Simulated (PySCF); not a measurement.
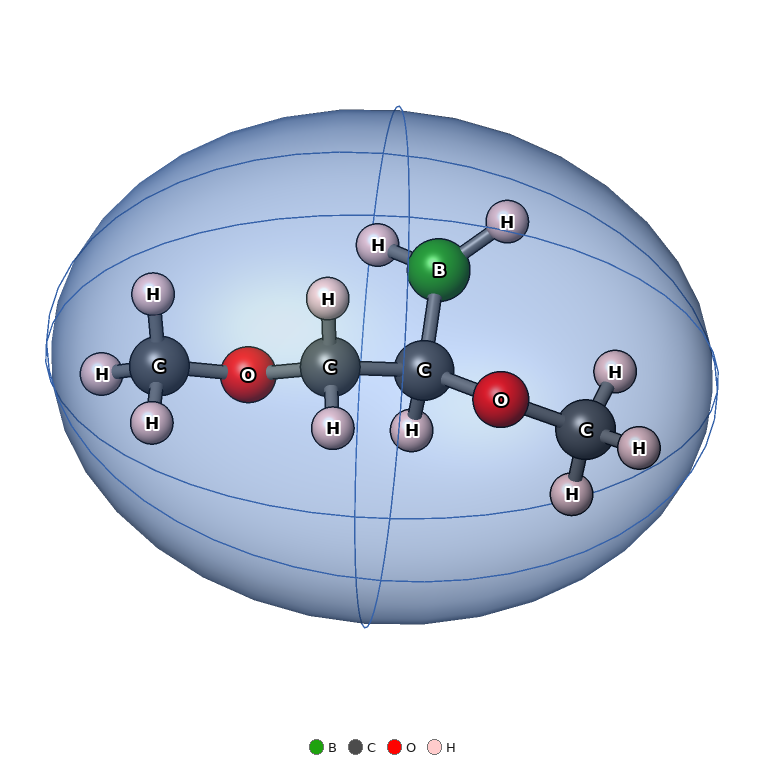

The ellipsoid shows the static dipole polarisability: its half-axes are proportional to the principal values. The geometry was computed by an optimisation with GFN2-xTB. No frequency run is at hand to confirm it as a minimum. Method: PBE0/def2-SVPD (PySCF 2.14.0).

### Give the principal values, the mean and the anisotropy.

Principal values 63.7, 71.8, 88.7 bohr³; mean 74.7 bohr³ (11.08 Å³); anisotropy 22.1 bohr³, so the longest axis is 1.39 times the shortest.

The geometry is semi-empirical. Around B such bond lengths and angles can be off by a tenth of an ångström or more and by several degrees, and values that hang on the shape move with them.

The TDDFT PBE0/def2-SVPD run behind this (18 atoms in its input) took 61 s on one thread of Arm Neoverse V1, with a peak memory of 0.91 GiB. The host was shared, so the time is rough.
